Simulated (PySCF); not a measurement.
# C3H7AlFN: core binding energies at several levels of theory, part 3 of 4

PySCF 2.14.0. Atoms count from 0. Earlier steps stand in the parts before.

## Step 7: Core holes by ΔSCF: HF, X2C

Job settings and geometry (Å):

```
{"job": {"kind": "xps", "xc": "HF"}, "charge": 0, "multiplicity": 1}
F     -3.517348    -0.009967     0.745640
C     -2.229580    -0.437669     0.633483
C     -1.358244     0.784730     0.345923
C      0.043520     0.452101     0.198408
N      1.152284     0.163116     0.081669
Al     3.110010    -0.367012    -0.135652
H     -1.918772    -0.923931     1.572398
H     -2.154854    -1.170006    -0.186644
H     -1.698965     1.276098    -0.579671
H     -1.459482     1.515444     1.164724
H      3.502630    -0.514618     1.412021
H      3.636582     0.928863    -0.918089
H      2.897354    -1.713824    -0.980261
```

Level: delta-SCF UKS HF, pcX-2 on the ionised atom, pcseg-1 elsewhere, spin-free X2C.

Log:

```text
ground state, core basis on atom 0 (F), 154 functions
  cycle   1  E = -513.84040810  |g| = 7.54e-01
  cycle   2  E = -513.94377239  |g| = 5.37e-01
  cycle   3  E = -513.99771867  |g| = 1.01e-01
  cycle   4  E = -514.00047937  |g| = 4.37e-02
  cycle   5  E = -514.00094511  |g| = 9.41e-03
  cycle   6  E = -514.00096951  |g| = 3.32e-03
  cycle   7  E = -514.00097346  |g| = 6.94e-04
  cycle   8  E = -514.00097363  |g| = 1.63e-04
  E(ground) = -514.00097363 Eh
hole in F 1s of atom 0
  cycle   1  E = -487.64498257  |g| = 2.56e+00
  cycle   2  E = -488.31274209  |g| = 1.16e+00
  cycle   3  E = -488.53007569  |g| = 8.36e-02
  cycle   4  E = -488.53197315  |g| = 1.85e-02
  cycle   5  E = -488.53220431  |g| = 8.53e-03
  cycle   6  E = -488.53225864  |g| = 2.97e-03
  cycle   7  E = -488.53226467  |g| = 1.58e-03
  cycle   8  E = -488.53226632  |g| = 5.53e-04
  cycle   9  E = -488.53226670  |g| = 1.63e-04
  E(ion) = -488.53226670 Eh   <S^2> = 0.7614   hole on atom = 1.000   binding energy = 693.039 eV
ground state, core basis on atom 1 (C), 154 functions
  cycle   1  E = -513.95169039  |g| = 5.82e-02
  cycle   2  E = -513.95203312  |g| = 3.41e-02
  cycle   3  E = -513.95220814  |g| = 3.20e-03
  cycle   4  E = -513.95221085  |g| = 1.19e-03
  cycle   5  E = -513.95221118  |g| = 4.67e-04
  E(ground) = -513.95221118 Eh
hole in C 1s of atom 1
  cycle   1  E = -502.57065112  |g| = 1.48e+00
  cycle   2  E = -502.91149816  |g| = 7.91e-01
  cycle   3  E = -503.10231559  |g| = 1.50e-01
  cycle   4  E = -503.11020936  |g| = 5.02e-02
  cycle   5  E = -503.11138266  |g| = 2.01e-02
  cycle   6  E = -503.11190925  |g| = 1.50e-02
  cycle   7  E = -503.11230229  |g| = 8.83e-03
  cycle   8  E = -503.11252409  |g| = 3.44e-03
  cycle   9  E = -503.11255777  |g| = 1.89e-03
  cycle  10  E = -503.11256777  |g| = 1.27e-03
  cycle  11  E = -503.11257497  |g| = 9.11e-04
  cycle  12  E = -503.11257861  |g| = 8.26e-04
  cycle  13  E = -503.11258265  |g| = 7.63e-04
  cycle  14  E = -503.11259465  |g| = 5.33e-04
  cycle  15  E = -503.11260307  |g| = 2.57e-04
  E(ion) = -503.11260307 Eh   <S^2> = 0.8036   hole on atom = 1.000   binding energy = 294.961 eV
ground state, core basis on atom 2 (C), 154 functions
  cycle   1  E = -513.94945007  |g| = 2.83e-02
  cycle   2  E = -513.94955079  |g| = 5.66e-03
  cycle   3  E = -513.94955664  |g| = 3.49e-03
  cycle   4  E = -513.94955934  |g| = 9.27e-04
  cycle   5  E = -513.94955957  |g| = 2.57e-04
  E(ground) = -513.94955957 Eh
hole in C 1s of atom 2
  cycle   1  E = -502.60466503  |g| = 1.49e+00
  cycle   2  E = -502.95043857  |g| = 7.60e-01
  cycle   3  E = -503.13718448  |g| = 1.64e-01
  cycle   4  E = -503.14613692  |g| = 7.75e-02
  cycle   5  E = -503.14876276  |g| = 1.69e-02
  cycle   6  E = -503.14916605  |g| = 1.03e-02
  cycle   7  E = -503.14939377  |g| = 5.23e-03
  cycle   8  E = -503.14946088  |g| = 2.90e-03
  cycle   9  E = -503.14948366  |g| = 2.53e-03
  cycle  10  E = -503.14950579  |g| = 2.42e-03
  cycle  11  E = -503.14958399  |g| = 2.10e-03
  cycle  12  E = -503.14973644  |g| = 1.18e-03
  cycle  13  E = -503.14977293  |g| = 5.14e-04
  cycle  14  E = -503.14977437  |g| = 2.68e-04
  E(ion) = -503.14977437 Eh   <S^2> = 0.8197   hole on atom = 1.000   binding energy = 293.877 eV
ground state, core basis on atom 3 (C), 154 functions
  cycle   1  E = -513.95359726  |g| = 3.32e-02
  cycle   2  E = -513.95374853  |g| = 6.63e-03
  cycle   3  E = -513.95375810  |g| = 3.79e-03
  cycle   4  E = -513.95376098  |g| = 8.92e-04
  cycle   5  E = -513.95376120  |g| = 3.32e-04
  E(ground) = -513.95376120 Eh
hole in C 1s of atom 3
  cycle   1  E = -502.57839446  |g| = 1.49e+00
  cycle   2  E = -502.65942648  |g| = 1.09e+00
  cycle   3  E = -503.08423964  |g| = 2.70e-01
  cycle   4  E = -503.11392681  |g| = 8.13e-02
  cycle   5  E = -503.11782144  |g| = 3.22e-02
  cycle   6  E = -503.12040958  |g| = 2.97e-02
  cycle   7  E = -503.12299547  |g| = 2.92e-02
  cycle   8  E = -503.12621591  |g| = 2.84e-02
  cycle   9  E = -503.12605447  |g| = 6.42e-02
  cycle  10  E = -503.13597009  |g| = 1.44e-02
  cycle  11  E = -503.13742723  |g| = 1.51e-03
  cycle  12  E = -503.13741939  |g| = 1.96e-03
  cycle  13  E = -503.13743538  |g| = 5.29e-04
  cycle  14  E = -503.13743614  |g| = 3.40e-04
  E(ion) = -503.13743614 Eh   <S^2> = 1.3723   hole on atom = 1.000   binding energy = 294.327 eV
ground state, core basis on atom 4 (N), 154 functions
  cycle   1  E = -513.96186688  |g| = 3.42e-02
  cycle   2  E = -513.96197106  |g| = 1.69e-02
  cycle   3  E = -513.96201996  |g| = 7.37e-03
  cycle   4  E = -513.96203106  |g| = 3.85e-04
  E(ground) = -513.96203106 Eh
hole in N 1s of atom 4
  cycle   1  E = -498.29904733  |g| = 1.83e+00
  cycle   2  E = -498.59782737  |g| = 1.18e+00
  cycle   3  E = -498.98240927  |g| = 1.99e-01
  cycle   4  E = -498.99736708  |g| = 5.20e-02
  cycle   5  E = -498.99911226  |g| = 2.45e-02
  cycle   6  E = -499.00053462  |g| = 1.85e-02
  cycle   7  E = -499.00171180  |g| = 1.35e-02
  cycle   8  E = -499.00269687  |g| = 7.00e-03
  cycle   9  E = -499.00284397  |g| = 1.66e-03
  cycle  10  E = -499.00284910  |g| = 6.96e-04
  cycle  11  E = -499.00285013  |g| = 3.11e-04
  E(ion) = -499.00285013 Eh   <S^2> = 0.8983   hole on atom = 1.000   binding energy = 407.060 eV
ground state, core basis on atom 5 (Al), 165 functions
  cycle   1  E = -513.99077425  |g| = 6.66e-02
  cycle   2  E = -513.99101064  |g| = 1.78e-02
  cycle   3  E = -513.99104420  |g| = 1.30e-02
  cycle   4  E = -513.99107958  |g| = 9.92e-04
  cycle   5  E = -513.99107999  |g| = 2.88e-04
  E(ground) = -513.99107999 Eh
hole in Al 1s of atom 5
  cycle   1  E = -455.45128037  |g| = 3.96e+00
  cycle   2  E = -456.36588168  |g| = 9.51e-01
  cycle   3  E = -456.43887892  |g| = 8.81e-02
  cycle   4  E = -456.44003242  |g| = 5.95e-02
  cycle   5  E = -456.44147341  |g| = 5.56e-03
  cycle   6  E = -456.44149889  |g| = 2.23e-03
  cycle   7  E = -456.44150684  |g| = 1.37e-03
  cycle   8  E = -456.44151229  |g| = 6.64e-04
  cycle   9  E = -456.44151373  |g| = 2.65e-04
  E(ion) = -456.44151373 Eh   <S^2> = 0.7543   hole on atom = 1.000   binding energy = 1566.003 eV
hole in Al 2p of atom 5
  cycle   1  E = -510.84257038  |g| = 1.06e+00
  cycle   2  E = -511.09335659  |g| = 3.29e-01
  cycle   3  E = -511.10795683  |g| = 6.34e-02
  cycle   4  E = -511.10915413  |g| = 3.49e-02
  cycle   5  E = -511.10966532  |g| = 3.89e-03
  cycle   6  E = -511.10968478  |g| = 1.98e-03
  cycle   7  E = -511.10969200  |g| = 1.21e-03
  cycle   8  E = -511.10969621  |g| = 7.29e-04
  cycle   9  E = -511.10969781  |g| = 5.58e-04
  cycle  10  E = -511.10969912  |g| = 4.53e-04
  E(ion) = -511.10969912 Eh   <S^2> = 0.7537   hole on atom = 1.003   binding energy = 78.406 eV
  2p3/2 = 78.228 eV   2p1/2 = 78.630 eV
```

Run time: 41 s. Hardware: 1 thread of Arm Neoverse V2, shared host; peak memory 0.64 GiB.

Binding energies by hole, beside the orbital energy of the ground state; the difference holds orbital relaxation and, for a density functional, its self-interaction error:

```tsv
hole	stands for	environment	ΔSCF (eV; 2p as the shell's mean)	−ε (eV)	⟨S²⟩
F1s on F0	F0	fluorine on an sp3 carbon	693.04	717.2	0.761
C1s on C1	C1	sp3 CH2 bonded to F	294.96	309.7	0.804
C1s on C2	C2	sp3 CH2 α to a nitrile	293.88	308.7	0.820
C1s on C3	C3	nitrilium-type carbon	294.33 (doubtful)	309.5	1.372
N1s on N4	N4	donor nitrogen of a Lewis adduct	407.06 (doubtful)	426.2	0.898
Al1s on Al5	Al5	aluminium bonded to N, 3 H	1566.00	1592.9	0.754
Al2p on Al5	Al5	aluminium bonded to N, 3 H	78.36	85.6	0.754
```

Doubtful: the ion did not converge, its hole moved, or its ⟨S²⟩ is well above 0.75.

With the spin-orbit splitting: Al5 2p3/2 78.23, 2p1/2 78.63 eV. The table gives each 2p level as the mean over the whole 2p shell (two parts 2p3/2, one part 2p1/2), which differs a little from the single hole in the log.

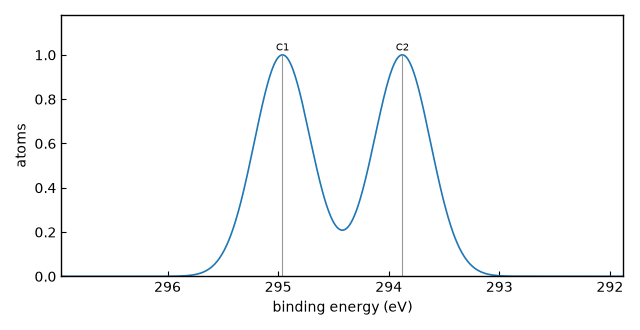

The C1s photoelectron lines, weighted by the number of atoms. Only 2 of the 3 C atoms are covered by sound results. Lines are broadened to a width of 0.60 eV (Gaussian).

## Step 8: Core holes by ΔSCF: SCAN, X2C

The job, as its differences from that of step 7:

```diff
@@ -1,2 +1,2 @@
-{"job": {"kind": "xps", "xc": "HF"}, "charge": 0, "multiplicity": 1}
+{"job": {"kind": "xps", "basis": "pcX-1"}, "charge": 0, "multiplicity": 1}
 F     -3.517348    -0.009967     0.745640
```

Method: delta-SCF UKS SCAN, pcX-1 on the ionised atom, pcseg-1 elsewhere, spin-free X2C.

Log:

```text
ground state, core basis on atom 0 (F), 133 functions
  cycle   1  E = -515.80643154  |g| = 6.29e-01
  cycle   2  E = -515.56226053  |g| = 1.30e+00
  cycle   3  E = -515.86419731  |g| = 2.93e-01
  cycle   4  E = -515.88198570  |g| = 1.01e-01
  cycle   5  E = -515.88395877  |g| = 1.86e-02
  cycle   6  E = -515.88403428  |g| = 5.95e-03
  cycle   7  E = -515.88404488  |g| = 1.17e-03
  cycle   8  E = -515.88404338  |g| = 5.18e-04
  cycle   9  E = -515.88404392  |g| = 1.02e-04
  E(ground) = -515.92138022 Eh
hole in F 1s of atom 0
  cycle   1  E = -489.50862136  |g| = 2.57e+00
  cycle   2  E = -487.79954208  |g| = 2.49e+00
  cycle   3  E = -489.63850729  |g| = 1.10e+00
  cycle   4  E = -490.17934032  |g| = 6.67e-01
  cycle   5  E = -490.30354798  |g| = 3.94e-01
  cycle   6  E = -490.36898023  |g| = 1.10e-01
  cycle   7  E = -490.37497794  |g| = 4.39e-02
  cycle   8  E = -490.37684698  |g| = 5.10e-03
  cycle   9  E = -490.37685722  |g| = 2.60e-03
  cycle  10  E = -490.37686166  |g| = 7.09e-04
  cycle  11  E = -490.37686339  |g| = 2.34e-04
  E(ion) = -490.41978834 Eh   <S^2> = 0.7595   hole on atom = 1.000   binding energy = 693.934 eV
ground state, core basis on atom 1 (C), 133 functions
  cycle   1  E = -515.88592514  |g| = 4.18e-02
  cycle   2  E = -515.88574407  |g| = 4.96e-02
  cycle   3  E = -515.88622879  |g| = 5.46e-03
  cycle   4  E = -515.88622814  |g| = 5.18e-03
  cycle   5  E = -515.88623427  |g| = 1.86e-03
  cycle   6  E = -515.88623399  |g| = 4.23e-04
  E(ground) = -515.92154060 Eh
hole in C 1s of atom 1
  cycle   1  E = -504.50831310  |g| = 1.50e+00
  cycle   2  E = -496.00702407  |g| = 3.29e+00
  cycle   3  E = -504.57451874  |g| = 9.04e-01
  cycle   4  E = -504.72303822  |g| = 8.66e-01
  cycle   5  E = -504.93333703  |g| = 4.29e-01
  cycle   6  E = -505.04046453  |g| = 1.93e-01
  cycle   7  E = -505.05367773  |g| = 6.87e-02
  cycle   8  E = -505.05673249  |g| = 2.66e-02
  cycle   9  E = -505.05705979  |g| = 1.35e-02
  cycle  10  E = -505.05724031  |g| = 4.03e-03
  cycle  11  E = -505.05725318  |g| = 1.20e-03
  cycle  12  E = -505.05725459  |g| = 5.25e-04
  cycle  13  E = -505.05725549  |g| = 2.60e-04
  E(ion) = -505.09296731 Eh   <S^2> = 0.7751   hole on atom = 1.000   binding energy = 294.660 eV
ground state, core basis on atom 2 (C), 133 functions
  cycle   1  E = -515.88694827  |g| = 4.67e-02
  cycle   2  E = -515.88668312  |g| = 5.63e-02
  cycle   3  E = -515.88741335  |g| = 7.20e-03
  cycle   4  E = -515.88740831  |g| = 8.49e-03
  cycle   5  E = -515.88742327  |g| = 2.23e-03
  cycle   6  E = -515.88742338  |g| = 3.57e-04
  E(ground) = -515.92308632 Eh
hole in C 1s of atom 2
  cycle   1  E = -504.54021700  |g| = 1.51e+00
  cycle   2  E = -496.21406467  |g| = 3.44e+00
  cycle   3  E = -504.57511378  |g| = 8.91e-01
  cycle   4  E = -504.69855513  |g| = 9.25e-01
  cycle   5  E = -504.30301728  |g| = 1.01e+00
  cycle   6  E = -505.09316289  |g| = 9.29e-02
  cycle   7  E = -505.09584506  |g| = 5.28e-02
  cycle   8  E = -505.09765011  |g| = 1.87e-02
  cycle   9  E = -505.09777683  |g| = 7.30e-03
  cycle  10  E = -505.09781047  |g| = 3.27e-03
  cycle  11  E = -505.09782215  |g| = 1.78e-03
  cycle  12  E = -505.09783176  |g| = 1.20e-03
  cycle  13  E = -505.09783464  |g| = 5.11e-04
  cycle  14  E = -505.09783416  |g| = 2.73e-04
  E(ion) = -505.13253860 Eh   <S^2> = 0.7708   hole on atom = 1.000   binding energy = 293.626 eV
ground state, core basis on atom 3 (C), 133 functions
  cycle   1  E = -515.88594788  |g| = 4.89e-02
  cycle   2  E = -515.88472079  |g| = 8.86e-02
  cycle   3  E = -515.88625602  |g| = 2.97e-02
  cycle   4  E = -515.88645622  |g| = 4.71e-03
  cycle   5  E = -515.88646220  |g| = 1.44e-03
  cycle   6  E = -515.88646247  |g| = 4.03e-04
  E(ground) = -515.92373722 Eh
hole in C 1s of atom 3
  cycle   1  E = -504.52265613  |g| = 1.50e+00
  cycle   2  E = -500.07913308  |g| = 2.69e+00
  cycle   3  E = -504.63335575  |g| = 8.40e-01
  cycle   4  E = -504.74932127  |g| = 8.65e-01
  cycle   5  E = -504.47585267  |g| = 9.23e-01
  cycle   6  E = -505.08504620  |g| = 1.58e-01
  cycle   7  E = -505.07641762  |g| = 1.63e-01
  cycle   8  E = -505.09765541  |g| = 2.94e-02
  cycle   9  E = -505.09821246  |g| = 2.11e-02
  cycle  10  E = -505.09863043  |g| = 6.29e-03
  cycle  11  E = -505.09866419  |g| = 6.73e-03
  cycle  12  E = -505.09871858  |g| = 2.90e-03
  cycle  13  E = -505.09872693  |g| = 6.06e-04
  cycle  14  E = -505.09872730  |g| = 3.00e-04
  E(ion) = -505.13488606 Eh   <S^2> = 0.9342   hole on atom = 1.000   binding energy = 293.580 eV
ground state, core basis on atom 4 (N), 133 functions
  cycle   1  E = -515.89017737  |g| = 7.62e-02
  cycle   2  E = -515.88163952  |g| = 2.11e-01
  cycle   3  E = -515.89127255  |g| = 1.11e-02
  cycle   4  E = -515.89129723  |g| = 5.08e-03
  cycle   5  E = -515.89130424  |g| = 9.03e-04
  cycle   6  E = -515.89130517  |g| = 3.88e-04
  E(ground) = -515.92518554 Eh
hole in N 1s of atom 4
  cycle   1  E = -500.22576662  |g| = 1.85e+00
  cycle   2  E = -496.04983335  |g| = 2.59e+00
  cycle   3  E = -500.19003477  |g| = 1.04e+00
  cycle   4  E = -500.78429037  |g| = 5.98e-01
  cycle   5  E = -500.91476943  |g| = 2.18e-01
  cycle   6  E = -500.93461680  |g| = 8.67e-02
  cycle   7  E = -500.93730609  |g| = 2.66e-02
  cycle   8  E = -500.93723411  |g| = 2.47e-02
  cycle   9  E = -500.93798915  |g| = 6.47e-03
  cycle  10  E = -500.93810872  |g| = 5.09e-03
  cycle  11  E = -500.93825159  |g| = 3.89e-03
  cycle  12  E = -500.93834653  |g| = 4.12e-03
  cycle  13  E = -500.93838962  |g| = 3.67e-03
  cycle  14  E = -500.93840910  |g| = 1.13e-03
  cycle  15  E = -500.93840995  |g| = 6.05e-04
  cycle  16  E = -500.93840887  |g| = 3.32e-04
  E(ion) = -500.97218187 Eh   <S^2> = 0.8500   hole on atom = 1.000   binding energy = 406.892 eV
ground state, core basis on atom 5 (Al), 145 functions
  cycle   1  E = -515.96311586  |g| = 1.60e-01
  cycle   2  E = -515.96045237  |g| = 1.23e-01
  cycle   3  E = -515.95779201  |g| = 1.60e-01
  cycle   4  E = -515.96364412  |g| = 1.27e-02
  cycle   5  E = -515.96366551  |g| = 3.54e-03
  cycle   6  E = -515.96366603  |g| = 5.90e-04
  cycle   7  E = -515.96366756  |g| = 2.31e-04
  E(ground) = -515.96247515 Eh
hole in Al 1s of atom 5
  cycle   1  E = -457.42500131  |g| = 3.97e+00
  cycle   2  E = -457.90432951  |g| = 1.82e+00
  cycle   3  E = -458.19261486  |g| = 6.92e-01
  cycle   4  E = -458.24082904  |g| = 6.27e-01
  cycle   5  E = -458.42146276  |g| = 7.91e-02
  cycle   6  E = -458.42481915  |g| = 2.51e-02
  cycle   7  E = -458.42507769  |g| = 1.09e-02
  cycle   8  E = -458.42513159  |g| = 3.66e-03
  cycle   9  E = -458.42513672  |g| = 1.19e-03
  cycle  10  E = -458.42513633  |g| = 3.50e-04
  E(ion) = -458.42893389 Eh   <S^2> = 0.7520   hole on atom = 1.000   binding energy = 1565.567 eV
hole in Al 2p of atom 5
  cycle   1  E = -512.75974901  |g| = 1.06e+00
  cycle   2  E = -512.81934862  |g| = 8.15e-01
  cycle   3  E = -512.94261152  |g| = 4.47e-01
  cycle   4  E = -513.02781085  |g| = 1.24e-01
  cycle   5  E = -513.03429946  |g| = 3.01e-02
  cycle   6  E = -513.03472541  |g| = 1.22e-02
  cycle   7  E = -513.03477422  |g| = 4.79e-03
  cycle   8  E = -513.03478123  |g| = 1.46e-03
  cycle   9  E = -513.03478271  |g| = 3.24e-04
  E(ion) = -513.04155440 Eh   <S^2> = 0.7509   hole on atom = 1.003   binding energy = 79.482 eV
  2p3/2 = 79.074 eV   2p1/2 = 79.601 eV
```

It took 42 s on 1 thread of Arm Neoverse V2, shared host; peak memory 0.54 GiB.

The holes in one table. −ε is the ground-state orbital energy:

```tsv
hole	stands for	environment	ΔSCF (eV; 2p as the shell's mean)	−ε (eV)	⟨S²⟩
F1s on F0	F0	fluorine on an sp3 carbon	693.93	667.2	0.760
C1s on C1	C1	sp3 CH2 bonded to F	294.66	277.2	0.775
C1s on C2	C2	sp3 CH2 α to a nitrile	293.63	276.4	0.771
C1s on C3	C3	nitrilium-type carbon	293.58 (doubtful)	276.8	0.934
N1s on N4	N4	donor nitrogen of a Lewis adduct	406.89 (doubtful)	388.1	0.850
Al1s on Al5	Al5	aluminium bonded to N, 3 H	1565.57	1516.8	0.752
Al2p on Al5	Al5	aluminium bonded to N, 3 H	79.25	69.4	0.751
```

Doubtful: the ion did not converge, its hole moved, or its ⟨S²⟩ is well above 0.75.

With the spin-orbit splitting: Al5 2p3/2 79.07, 2p1/2 79.60 eV. The table gives each 2p level as the mean over the whole 2p shell (two parts 2p3/2, one part 2p1/2), which differs a little from the single hole in the log.

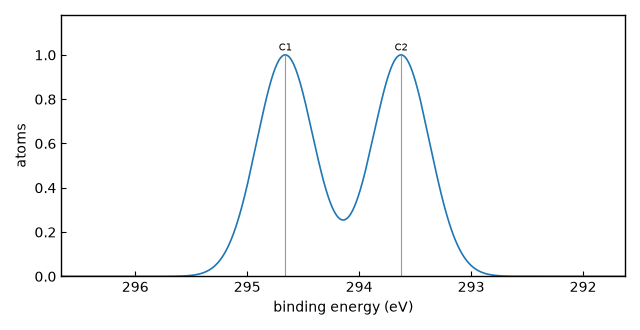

The C1s photoelectron lines, weighted by the number of atoms. Only 2 of the 3 C atoms are covered by sound results. Lines are broadened to a width of 0.60 eV (Gaussian).

(Part 3 of 4 ends here.)
